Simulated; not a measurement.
# Simulated STM of Cu(110)-(2x1)-O added row, part 3 of 3

Wanted: filled- and empty-state images of Cu(110)-(2x1)-O added row.

Plane-wave DFT, PBE-D3(BJ), built-in PAW (the session's first sound run).

So far, work function, upper face (eV): step 2 (relaxing the slab) 4.76; step 3 (band densities for the images) 4.75.

## Step 5: Varying the input

This step: plane-wave DFT, PBE-D3(BJ), built-in PAW; Tersoff-Hamann images, but for the change named below.

Another changed input: it repeats the earlier run that gave the images with scf.mixing.algorithm to msr1, scf.mixing.beta to 0.5, scf.mixing.ndim to 16 and hamiltonian.dispersion from d3bj to d4; its output block differs too.

Input file input.yaml:

```yaml
crystal:
  lattice:
    - [3.61, 0.0, 0.0]
    - [0.0, 5.1053109602, 0.0]
    - [0.0, 0.0, 22.2053109602]
  atoms:
    - { symbol: Cu, position: [0.0, 0.0, 0.3827913068] }
    - { symbol: Cu, position: [0.0, 0.5, 0.3827913068] }
    - { symbol: Cu, position: [0.5, 0.25, 0.4402697966] }
    - { symbol: Cu, position: [0.5, 0.75, 0.4402697966] }
    - { symbol: Cu, position: [0.0, 0.0, 0.4962216076] }
    - { symbol: Cu, position: [0.0, 0.5, 0.4981333262] }
    - { symbol: Cu, position: [0.5, 0.2565365625, 0.5528883008] }
    - { symbol: Cu, position: [0.5, 0.7434634375, 0.5528883008] }
    - { symbol: Cu, position: [0.0, 0.0, 0.6142922996] }
    - { symbol: O, position: [0.5, 0.0, 0.623564174] }
kpoints:
  mp_grid: { grid: [16, 12, 1] }
hamiltonian:
  xc: pbe
  dispersion: d4
scf:
  occupations: { method: fermi_dirac, width: 0.05 }
  convergence: { dr2_threshold: 1.0e-09 }
  n_extra_bands: 22
  mixing: { algorithm: msr1, beta: 0.5, ndim: 16 }
efield:
  axis: 3
  dipole_correction: true
  ramp_position: 0.97
  ramp_width: 0.06
output:
  band_densities: [{ e_range: [-0.4, 0] }, { e_range: [0, 0.4] }]
  write_potential: true
  write_density: true
  volumetric_format: npy
```

Started as:

```console
$ dft run input.yaml --threads 4 --pin off --max-ram 6144MiB --backend cpu --events-out ev --progress --plain --runs-dir out
```

Numbers of over 12 decimals in the logs are rounded to 6 here.

Log:

```text
[...]
Crystal: 10 atoms, lattice volume = 409.248 Å³
Basis set: ecut = 420 eV, 7979 PW (Γ)
Bands: 111, of which v1, the nominal top of the filled ones, is band 89 counted from 1 (88 counted from 0)
Symmetry: 4 space group operations
[...]
k-points: 63 of 192
[...]
SCF iter   1: F=—  HF=-60193.379849 eV  |F-HF|=—  |Δ(HF+E_count)|=         —  Δρ=3.68e-3  dr2=2.09e-1  ethr=1.77e-3  p=-0.065 e·Å  D=-2.89e-2 V/Å  ΔV_dip=0.64 eV  dr2_dipole=6.74e-2  V_vac-E_F(+/−)=4.82/4.18 eV  ⟨swp⟩=7.8  Hψ=31321  notcnv=0  defer=463
[...]
SCF iter  13: F=-60193.377128 eV  HF=-60193.377128 eV  |F-HF|=3.86e-10  |Δ(HF+E_count)|=   5.41e-9  Δρ=4.20e-7  dr2=5.27e-10  ethr=1.00e-12  p=-0.041 e·Å  D=-1.79e-2 V/Å  ΔV_dip=0.40 eV  dr2_dipole=4.57e-12  V_vac-E_F(+/−)=4.75/4.35 eV  ⟨swp⟩=16.0  Hψ=30708  notcnv=0
[...]
SCF 1 converged in 13 iterations: F = -60193.377128 eV  dr2 = 5.27e-10
[...]
SCF converged after 13 iterations
Free energy (F): -60193.377128 eV
[...]
Internal energy: -60193.352816 eV  (E = F + TS)
E sigma→0 (E₀):  -60193.364972 eV
Entropy (-TS):   -0.024312 eV (-2.431 meV/atom)
Fermi energy:    1.243553 eV
Dipole field:    D = -0.017946 V/Å  (p = -0.040587 e·Å, saw-weighted, corrected)
Work function:   Φ+ = 4.7518 eV   Φ− = 4.3534 eV
[...]
--- Band table (eV; the first three rows and the last of 63) ---
  k-point 0: bands = [... 85 lower, -0.0731, 0.0266, 1.0911, 1.2860, 1.6466, 2.5984, 3.0026, 3.4599, ... 18 higher]
  k-point 1: bands = [... 85 lower, -0.0856, 0.0151, 0.7264, 1.2820, 1.9394, 2.4130, 3.3105, 3.6038, ... 18 higher]
  k-point 2: bands = [... 85 lower, -0.0836, -0.0157, 0.3179, 1.1409, 1.7813, 3.1137, 3.5205, 3.8191, ... 18 higher]
  k-point 62: bands = [... 85 lower, 0.2694, 0.4557, 0.5258, 0.8569, 1.7750, 2.2095, 2.2914, 2.7659, ... 18 higher]
--- Band densities, each state counted as filled ---
  window                                       electrons  max residual (eV)  cut levels
  e_range: [-0.4, 0]                            1.104167             2.1e-6           0
  e_range: [0, 0.4]                             1.229167             3.3e-5           0
```

Elapsed: 88 s, on 4 threads of Intel Xeon 6975P-C (Granite Rapids), shared host; peak memory 3.2 GiB; 5.7 min of CPU time.

This step gave:

| Item | Value |
| --- | --- |
| energy at zero smearing | -60193.3650 eV |
| step between the vacuum levels | 0.3985 eV |

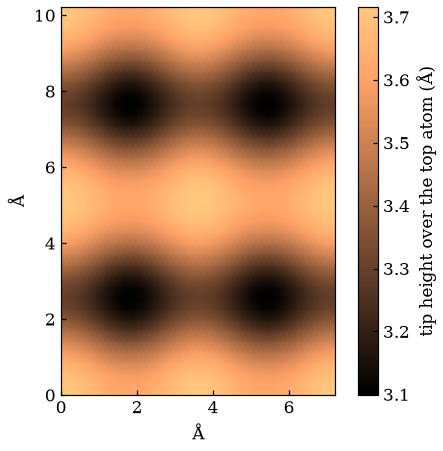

Tip height over the top atom over a1 and a2. Constant current at the density 8.827e-07 e/Å^3, sample bias -0.4 V. The cell is repeated, with its origin at the lower left corner.

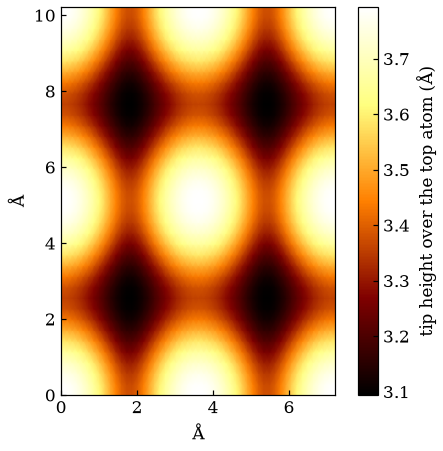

Tip height over the top atom over a1 and a2. Constant current at the density 2.432e-06 e/Å^3, sample bias +0.4 V. The cell is repeated, with its origin at the lower left corner.

```csv
quantity,this run,earlier run,difference
"work function, upper face (eV)",4.752,4.752,1.2e-5
"work function, lower face (eV)",4.353,4.353,-7.1e-6
dipole along the normal (e·Å),-0.04059,-0.04059,-1.9e-6
decay constant at -0.4 V (Å⁻¹),1.283,1.283,1.1e-6
"corrugation at -0.4 V, setpoint from 3.5 Å (Å)",0.6197,0.6197,3.7e-7
decay constant at +0.4 V (Å⁻¹),1.240,1.240,-2.9e-5
"corrugation at +0.4 V, setpoint from 3.5 Å (Å)",0.7037,0.7037,-2.8e-6
```

Nothing in the table moves by 0.01 in its unit (for the dipole 0.5 % and 5e-5 e·Å).

## Step 6: Results

| Quantity | Value |
| --- | --- |
| work function | 4.75 eV |
| filled states, sample bias -0.05 V, setpoint the mean density at 3.5 Å | corrugation 0.033 Å, highest over O |
| filled states, sample bias -0.4 V, setpoint the mean density at 3.5 Å | corrugation 0.62 Å, highest over Cu |
| filled states, sample bias -1.2 V, setpoint the mean density at 3.5 Å | corrugation 0.59 Å, highest over O |
| empty states, sample bias +0.05 V, setpoint the mean density at 3.5 Å | corrugation 0.86 Å, highest over Cu |
| empty states, sample bias +0.4 V, setpoint the mean density at 3.5 Å | corrugation 0.70 Å, highest over Cu |
| empty states, sample bias +1.2 V, setpoint the mean density at 3.5 Å | corrugation 0.57 Å, highest over Cu |

The bright spots lie over O or, by bias and height, over Cu in the filled states and over Cu in the empty states, with corrugations from 0.033 to 0.86 Å. Between 3 and 5 Å the density falls as exp(−2κz) with κ from 1.12 to 1.40 Å⁻¹, so the current drops by a factor of 9.4 to 16 per ångström. Windows of 0.1 eV or less hold few states of the mesh, so their images are sensitive to sampling. The Tersoff-Hamann model takes an s-wave tip and leaves out forces between tip and sample. The in-plane cell was held at the value typed in, not relaxed.

[Logs are printed without paths, hosts, clocks, repeated set-up lines and the standing remarks that a program may print on its own settings, such as how far it seeks lower states.]

[Hosts, paths, dates, database ids (printed as entryN), source tags and the programs' standing remarks are cut or masked in the printed files.]
